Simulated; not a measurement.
# Layer-resolved density of states of Cl/Ru(0001)

The density of states of Cl/Ru(0001), projected onto the atoms of each layer (PBE, 7 × 7 k-points in the plane). Symbols along the top name the layers, the dashed line is the Fermi level. The brightest or darkest 1 % of values share one colour.

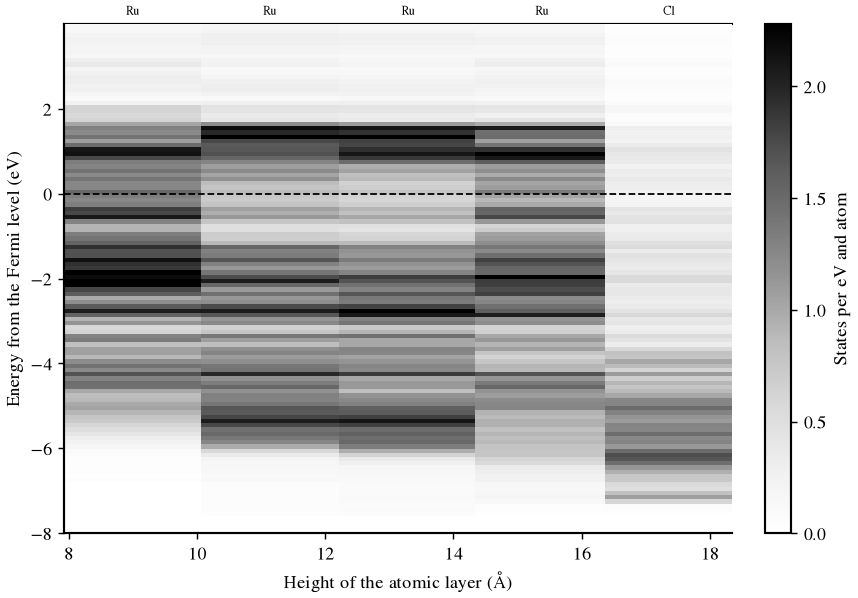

Within 1 eV of the Fermi level the Ru layer at 9.0 Å has the most states, 1.43 per eV and atom, and the Cl layer at 17.4 Å the fewest, 0.33. There is one Cl atom to 12.6 Å² of surface. Cl sits on the upper face alone, in hcp hollows; whether it would rather sit elsewhere isn't told here. The lower face is bare.

Values given without a source come from calculations.

Run time: 5.5 min on 4 threads of Arm Neoverse V1, shared host (relaxation of atoms and DOS, PBE, Ru8Cl, 18 atoms, k-mesh 7×7×1, cutoff 420 eV).
